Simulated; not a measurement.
# GeH2Cl2: frequency calculation

- system: GeH2Cl2
- method: CCSD(T)/cc-pVDZ, RHF

The geometry was optimised with CCSD(T)/cc-pVDZ. Figures and captions count atoms from 1; the log counts them from 0 in places.

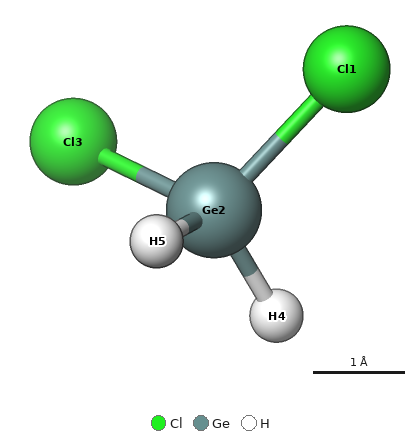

Fig. 1: The input geometry (ball-and-stick view, seen at a tilt; atoms are numbered from 1 in the order of the input). Sticks mark near contacts. Bond lengths as drawn: Cl–Ge 2.16 Å and Ge–H 1.53 Å.

The input
```yaml
crystal:
  periodic: [false, false, false]
  atoms:
    - {symbol: Cl, position_ang: [-1.796414, -0.153649, 0.982042]}
    - {symbol: Ge, position_ang: [0.027227, 0.079345, -0.154885]}
    - {symbol: Cl, position_ang: [1.603458, -1.038892, 0.813409]}
    - {symbol: H, position_ang: [-0.197248, -0.518318, -1.543171]}
    - {symbol: H, position_ang: [0.412977, 1.557814, -0.138895]}
basis:
  gaussian: {orbitals: cc-pVDZ}
scf: {omitted_lower_state_checks: [cluster_reference]}
phonons: {temperatures: {t_min: 298.15, t_max: 298.15, t_step: 1}}
accuracy: high
correlation: {method: ccsd_t}
```

Launch command:
```bash
dft run input.yaml --threads 1 --pin off --max-ram 3480MiB --events-out events.jsonl --progress --plain --runs-dir runs
```

Log
```
Functional definition: HF
  name "HF"
  exchange = exact_x
  correlation = 0
these checks for a lower state are left out or cut short: cluster_reference
1661 factors; integrals over basis functions are off by at most 3.0e-9 eV
mean field evaluation 1: about -81512.7906 eV, gradient 1.8e1 eV
mean field evaluation 2: about -81512.9577 eV, gradient 1.9e1 eV
mean field evaluation 4: about -81514.1658 eV, gradient 1.4e0 eV
mean field evaluation 8: about -81514.1838 eV, gradient 1.5e-5 eV
mean field evaluation 16: about -81514.1838 eV, gradient 1.2e-8 eV
mean field -81514.18375619 eV, -2995.5910007417 hartree, gradient 1.3e-8 eV, S^2 0.000000; 0 other end points of the search recorded, 0 dependent functions left out
19 core orbitals not correlated: weight in the atoms' cores, before any rotation towards them, 1.000 or more for the frozen orbitals, at most 0.000 for the correlated occupied ones
reference -81514.18375619 eV, -2995.5910007417 hartree; 15, 15 occupied and 39, 39 virtual orbitals, 1661 factors
second order -10.35111828 eV of doubles, -0.00000000 eV of singles
cycle   1  -11.08858063 eV  change   -7.4e-1 eV  update   6.8e-2
cycle   2  -11.35159596 eV  change   -2.6e-1 eV  update   2.0e-2
cycle   3  -11.38693978 eV  change   -3.5e-2 eV  update   7.8e-3
cycle   4  -11.38454806 eV  change    2.4e-3 eV  update   1.7e-3
cycle   5  -11.38404978 eV  change    5.0e-4 eV  update   5.1e-4
cycle   6  -11.38389997 eV  change    1.5e-4 eV  update   1.5e-4
cycle   7  -11.38389650 eV  change    3.5e-6 eV  update   4.6e-5
cycle   8  -11.38390777 eV  change   -1.1e-5 eV  update   1.4e-5
cycle   9  -11.38390543 eV  change    2.3e-6 eV  update   4.7e-6
cycle  10  -11.38390482 eV  change    6.0e-7 eV  update   1.4e-6
cycle  11  -11.38390508 eV  change   -2.6e-7 eV  update   3.1e-7
cycle  12  -11.38390510 eV  change   -1.1e-8 eV  update   1.2e-7
cycle  13  -11.38390511 eV  change   -1.7e-8 eV  update   4.3e-8
cycle  14  -11.38390511 eV  change    3.9e-9 eV  update   2.4e-8
cycle  15  -11.38390511 eV  change   9.7e-10 eV  update   1.7e-8
cycle  16  -11.38390439 eV  change    7.2e-7 eV  update   1.1e-7
cycle  17  -11.38390431 eV  change    8.1e-8 eV  update   2.9e-8
cycle  18  -11.38390428 eV  change    3.1e-8 eV  update   9.5e-9
cycle  19  -11.38390427 eV  change    3.4e-9 eV  update   2.9e-9
perturbative correction -0.26031750 eV, -0.0095664918 hartree
the calculation of the forces begins
these checks for a lower state are left out or cut short: starts, cluster_reference, orbital_swaps, neighbouring_geometries, increment
1661 factors; integrals over basis functions are off by at most 3.0e-9 eV
mean field evaluation 32: about -81514.1838 eV, gradient 1.7e-8 eV
mean field -81514.18383805 eV, -2995.5910037499 hartree, gradient 4.3e-8 eV, S^2 0.000000; 0 other end points of the search recorded, 0 dependent functions left out
[... from here on the field's lines of each further geometry are left out, up to the last ...]
19 core orbitals not correlated: weight in the atoms' cores, before any rotation towards them, 1.000 or more for the frozen orbitals, at most 0.000 for the correlated occupied ones
reference -81514.18401056 eV, -2995.5910100898 hartree; 15, 15 occupied and 39, 39 virtual orbitals, 1661 factors
second order -10.35100964 eV of doubles, -0.00000000 eV of singles
cycle   1  -11.08844754 eV  change   -7.4e-1 eV  update   6.8e-2
cycle   2  -11.35139080 eV  change   -2.6e-1 eV  update   2.0e-2
cycle   3  -11.38671376 eV  change   -3.5e-2 eV  update   7.8e-3
cycle   4  -11.38432193 eV  change    2.4e-3 eV  update   1.7e-3
cycle   5  -11.38382376 eV  change    5.0e-4 eV  update   5.1e-4
cycle   6  -11.38367366 eV  change    1.5e-4 eV  update   1.5e-4
cycle   7  -11.38367036 eV  change    3.3e-6 eV  update   4.6e-5
cycle   8  -11.38368162 eV  change   -1.1e-5 eV  update   1.4e-5
cycle   9  -11.38367921 eV  change    2.4e-6 eV  update   4.7e-6
cycle  10  -11.38367871 eV  change    5.0e-7 eV  update   1.4e-6
cycle  11  -11.38367894 eV  change   -2.2e-7 eV  update   3.1e-7
cycle  12  -11.38367898 eV  change   -4.2e-8 eV  update   1.2e-7
cycle  13  -11.38367904 eV  change   -6.1e-8 eV  update   4.3e-8
cycle  14  -11.38367902 eV  change    1.3e-8 eV  update   2.4e-8
cycle  15  -11.38367902 eV  change    5.2e-9 eV  update   1.6e-8
cycle  16  -11.38367899 eV  change    3.4e-8 eV  update   1.0e-7
cycle  17  -11.38367896 eV  change    2.3e-8 eV  update   2.4e-8
cycle  18  -11.38367896 eV  change    5.1e-9 eV  update   7.0e-9
cycle  19  -11.38367896 eV  change   3.0e-10 eV  update   2.0e-9
perturbative correction -0.26026415 eV, -0.0095645309 hartree
the calculation of the forces begins
these checks for a lower state are left out or cut short: starts, cluster_reference, orbital_swaps, neighbouring_geometries, increment
1661 factors; integrals over basis functions are off by at most 3.0e-9 eV
mean field evaluation 160: about -81513.9201 eV, gradient 1.7e0 eV
mean field -81514.18344507 eV, -2995.5909893085 hartree, gradient 4.3e-8 eV, S^2 0.000000; 0 other end points of the search recorded, 0 dependent functions left out
19 core orbitals not correlated: weight in the atoms' cores, before any rotation towards them, 1.000 or more for the frozen orbitals, at most 0.000 for the correlated occupied ones
reference -81514.18344507 eV, -2995.5909893085 hartree; 15, 15 occupied and 39, 39 virtual orbitals, 1661 factors
second order -10.35122975 eV of doubles, -0.00000000 eV of singles
cycle   1  -11.08871638 eV  change   -7.4e-1 eV  update   6.8e-2
cycle   2  -11.35180371 eV  change   -2.6e-1 eV  update   2.0e-2
cycle   3  -11.38716799 eV  change   -3.5e-2 eV  update   7.8e-3
cycle   4  -11.38477706 eV  change    2.4e-3 eV  update   1.7e-3
cycle   5  -11.38427854 eV  change    5.0e-4 eV  update   5.1e-4
cycle   6  -11.38412818 eV  change    1.5e-4 eV  update   1.5e-4
cycle   7  -11.38412478 eV  change    3.4e-6 eV  update   4.6e-5
cycle   8  -11.38413608 eV  change   -1.1e-5 eV  update   1.4e-5
cycle   9  -11.38413370 eV  change    2.4e-6 eV  update   4.7e-6
cycle  10  -11.38413322 eV  change    4.8e-7 eV  update   1.4e-6
cycle  11  -11.38413351 eV  change   -2.9e-7 eV  update   3.1e-7
cycle  12  -11.38413352 eV  change   -1.0e-8 eV  update   1.2e-7
cycle  13  -11.38413354 eV  change   -2.0e-8 eV  update   4.4e-8
cycle  14  -11.38413354 eV  change   -1.4e-9 eV  update   2.3e-8
cycle  15  -11.38413326 eV  change    2.8e-7 eV  update   1.0e-7
cycle  16  -11.38413323 eV  change    2.6e-8 eV  update   2.5e-8
cycle  17  -11.38413323 eV  change    6.2e-9 eV  update   6.9e-9
cycle  18  -11.38413322 eV  change    1.3e-9 eV  update   2.0e-9
perturbative correction -0.26037127 eV, -0.0095684678 hartree
the calculation of the forces begins
Total energy: -81525.82797797 eV, -2996.0189179994 hartree
Atom 0 at    -1.796414    -0.153649     0.982042 Å, force    -0.000610    -0.000111     0.000429 eV/Å
Atom 1 at     0.027227     0.079345    -0.154885 Å, force     0.000230     0.001258    -0.001960 eV/Å
Atom 2 at     1.603458    -1.038892     0.813409 Å, force     0.000515    -0.000404     0.000373 eV/Å
Atom 3 at    -0.197248    -0.518318    -1.543171 Å, force     0.000192     0.000512     0.001176 eV/Å
Atom 4 at     0.412977     1.557814    -0.138895 Å, force    -0.000328    -0.001255    -0.000019 eV/Å
Dipole moment:     0.041619     0.227301    -0.354135 e Å
Vibrations: 149.02 424.86 444.89 521.95 659.70 800.69 863.14 2200.86 2211.27 cm⁻¹, zero-point energy 0.513070 eV
Checks for a lower state left out: cluster_reference
```

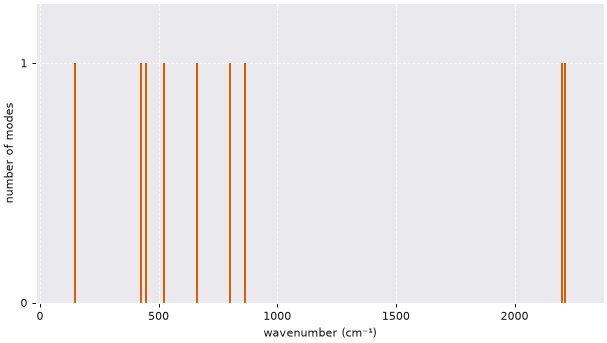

Fig. 2: Harmonic vibrational wavenumbers from the force constants; neighbouring modes closer than 9 cm⁻¹ are counted in one stick. 9 modes from 149 to 2211 cm⁻¹, none imaginary.

Key numbers

```csv
quantity,value
outcome,converged
total energy,−2996.018918 hartree
SCF energy,−2995.591001 hartree
MP2 energy,−2995.971397 hartree
CCSD energy,−2996.009352 hartree
correlation energy,−0.427917 hartree
(T) correction,−0.009566 hartree
basis functions,73
largest force,0.002 eV/Å
T1 diagnostic,0.008
SCF solution under orbital rotations,stable
zero-point energy,0.018855 hartree
"wavenumbers, lowest and highest",149 and 2211 cm⁻¹
hardware,"1 thread of Arm Neoverse V2, 24 GiB of memory available, shared host"
wall time,4.4 min
peak memory,0.41 GiB
```
